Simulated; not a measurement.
BH₃ and related structures: several calculations on one system

Part 1: Relaxation

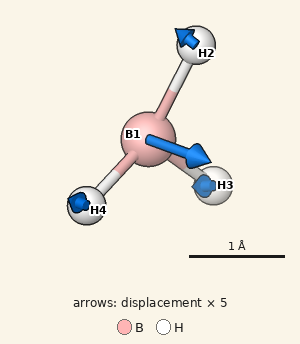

This is a relaxation of BH$_{3}$. The starting structure is drawn; blue arrows show the displacements, magnified 5 times. The two geometries are superimposed by the best rigid fit.

The picture is a ball-and-stick view, seen from a free direction.

The calculation used an electronic-structure code, RKS PBE0-D4/def2-TZVP. (force threshold 0.005 eV/Å; at most 200 steps)

Question: Atoms of which element are displaced furthest, and by how much?

Answer: Boron: up to 0.17 Å, against 0.06 Å for hydrogen.

Question: Describe the change and its energy.

Answer: B1 moves most after the best rigid fit: 0.17 Å. By element the largest moves are B 0.17 Å, H 0.06 Å. Among the contacts that change: B1–H2 1.226 → 1.193 Å. Among the angles between lasting bonds that change: H2–B1–H3 113.3° → 120.0°, H2–B1–H4 116.1° → 120.0°. Over 4 geometry steps the energy falls by 30.4 kJ/mol. Largest force component: 2.3 eV/Å at the start, 0.00015 eV/Å at the end.

Part 2: Relaxation

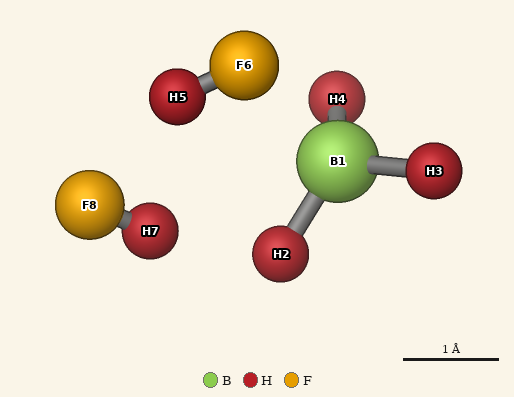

Starting structure of BH5F2 (started from a transition state, displaced along its imaginary mode). The picture is a ball-and-stick view, seen at a tilt.

These are results of RKS PBE0-D4/def2-TZVP, not measurements.

Input file:
```yaml
crystal:
  periodic: [false, false, false]
  atoms:
    - {symbol: B, position_ang: [-0.555913, 0.044418, -0.711692]}
    - {symbol: H, position_ang: [0.199049, -0.815253, -0.650225]}
    - {symbol: H, position_ang: [-0.440913, 0.677101, -1.724402]}
    - {symbol: H, position_ang: [-1.653283, -0.165791, -0.258147]}
    - {symbol: H, position_ang: [0.479064, 0.678201, 0.951425]}
    - {symbol: F, position_ang: [0.068026, 1.151384, 0.486906]}
    - {symbol: H, position_ang: [0.798334, -0.878842, 0.628892]}
    - {symbol: F, position_ang: [1.105635, -0.691119, 1.277343]}
basis:
  gaussian: {orbitals: def2-TZVP}
hamiltonian: {xc: pbe0, dispersion: d4}
relax: {f_tol: 0.005, max_steps: 200}
```

Where does the relaxation end?

F8 moves most after the best rigid fit: 0.22 Å. Largest moves by element: F 0.22 Å, H 0.19 Å, B 0.07 Å. Some distances before and after: H7–F8 0.742 → 0.953 Å, H5–F6 0.780 → 0.964 Å, B1–H2 1.146 → 1.226 Å, B1–H4 1.206 → 1.196 Å. Over 13 accepted moves (14 points after the start) the energy falls by 73.3 kcal/mol. The largest force component goes from 20 to 0.004 eV/Å. The line search rejected the trial step at point 13 of the run, counted from 0.

History of the run:

```json
{"step": "0", "E − E(0), kcal/mol": "0.00", "largest force component, eV/Å": "20.3400", "note": ""}
{"step": "1", "E − E(0), kcal/mol": "-72.11", "largest force component, eV/Å": "0.9097", "note": ""}
{"step": "2", "E − E(0), kcal/mol": "-72.88", "largest force component, eV/Å": "0.3310", "note": ""}
{"step": "3", "E − E(0), kcal/mol": "-73.10", "largest force component, eV/Å": "0.2293", "note": ""}
{"step": "4", "E − E(0), kcal/mol": "-73.15", "largest force component, eV/Å": "0.2864", "note": ""}
{"step": "5", "E − E(0), kcal/mol": "-73.19", "largest force component, eV/Å": "0.1500", "note": ""}
{"step": "6", "E − E(0), kcal/mol": "-73.26", "largest force component, eV/Å": "0.1740", "note": ""}
{"step": "7", "E − E(0), kcal/mol": "-73.31", "largest force component, eV/Å": "0.0707", "note": ""}
{"step": "8", "E − E(0), kcal/mol": "-73.34", "largest force component, eV/Å": "0.0438", "note": ""}
{"step": "9", "E − E(0), kcal/mol": "-73.34", "largest force component, eV/Å": "0.0101", "note": ""}
{"step": "10", "E − E(0), kcal/mol": "-73.34", "largest force component, eV/Å": "0.0102", "note": ""}
{"step": "11", "E − E(0), kcal/mol": "-73.34", "largest force component, eV/Å": "0.0107", "note": ""}
{"step": "12", "E − E(0), kcal/mol": "-73.35", "largest force component, eV/Å": "0.0061", "note": ""}
{"step": "13", "E − E(0), kcal/mol": "-73.35", "largest force component, eV/Å": "0.0096", "note": "rejected"}
{"step": "14", "E − E(0), kcal/mol": "-73.35", "largest force component, eV/Å": "0.0040", "note": ""}
```

The structure at the end:

```xyz
8

B    -0.5681    0.0854   -0.7631
H     0.3252   -0.7540   -0.7730
H    -0.6228    0.7279   -1.7656
H    -1.5744   -0.2228   -0.1956
H     0.5323    0.6722    1.0089
F     0.1083    1.2358    0.3523
H     0.7545   -1.0484    0.6500
F     1.0451   -0.6961    1.4863
```

The end point in the same view:

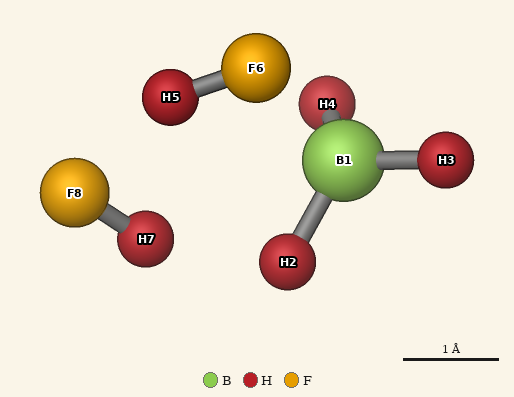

Part 3: Reaction

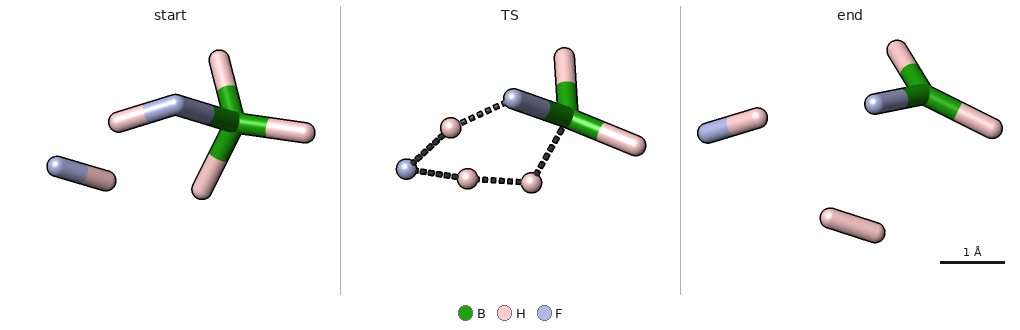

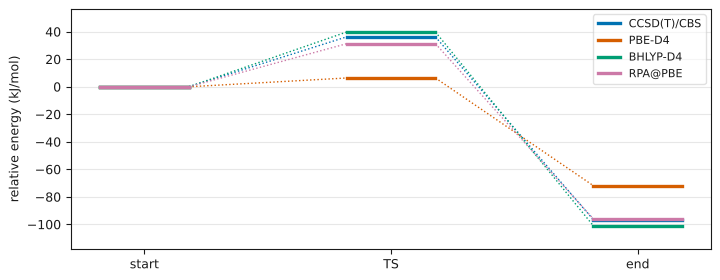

A reaction step of BH5F2, with its energy diagram. Style: stick. Shown from a free direction. Dashed sticks mark bonds that form or break.

Stationary points at PBE0-D4/def2-TZVP, single-point energies with CCSD(T)/CBS, PBE-D4, BHLYP-D4, RPA@PBE (def2-TZVPP where no basis is named). The energies are electronic, without zero-point or thermal terms, and both ends are the minima reached downhill from the saddle, with any fragments still in contact. CCSD(T)/CBS stands for a frozen-core estimate: MP2 correlation extrapolated from def2-TZVPP and def2-QZVPP, CCSD(T) minus MP2 from the smaller set.

**What happens, and what does it cost?**

Counted by bonded pieces, the start holds BH₄F + HF and the end holds BH₂F + HF + H₂. From the start over the saddle to the end, bonds form: H–H (1.52 → 1.04 → 0.75 Å), F–H (1.54 → 1.17 → 0.93 Å). Bonds break: B–H (1.23 → 1.30 → 2.64 Å), F–H (0.96 → 1.12 → 1.87 Å), F–H (0.95 → 1.12 → 2.78 Å). Bonds that stay but change much: B–F (1.74 → 1.54 → 1.33 Å). The saddle has one imaginary mode, 1099i cm⁻¹. With CCSD(T)/CBS the barrier is 36.3 kJ/mol from the start and 132.8 kJ/mol from the end, and the end lies 96.5 kJ/mol below the start.

```csv
level,barrier from the start (kJ/mol),barrier from the end (kJ/mol),the end less the start (kJ/mol)
CCSD(T)/CBS,36.3,132.8,−96.5
PBE-D4,6.4,78.2,−71.9
BHLYP-D4,39.8,140.8,−101.0
RPA@PBE,31.3,127.3,−96.0
```

Against CCSD(T)/CBS, BHLYP-D4 comes closest on the barrier from the start (+3.5 kJ/mol) and PBE-D4 misses most (−29.9 kJ/mol).

Timing: 14 of the runs behind this (inputs of 4 to 8 atoms) needed 0.95 to 44 s of wall time each (median 2 s), on 2 threads (processor not recorded). Among them: PBE-D4/def2-TZVPP (3 runs, 8 atoms), 0.95 to 1.2 s each; BHLYP-D4/def2-TZVPP (3 runs, 8 atoms), 1.5 s each; PBE0-D4/def2-TZVP relaxation (4 atoms), 1.5 s; PBE0-D4/def2-TZVP (8 atoms), 20 s; PBE0-D4/def2-TZVP vibrational analysis (3 runs, 8 atoms), 40 to 44 s each. Each time covers all that its run computed. The program was a development build.
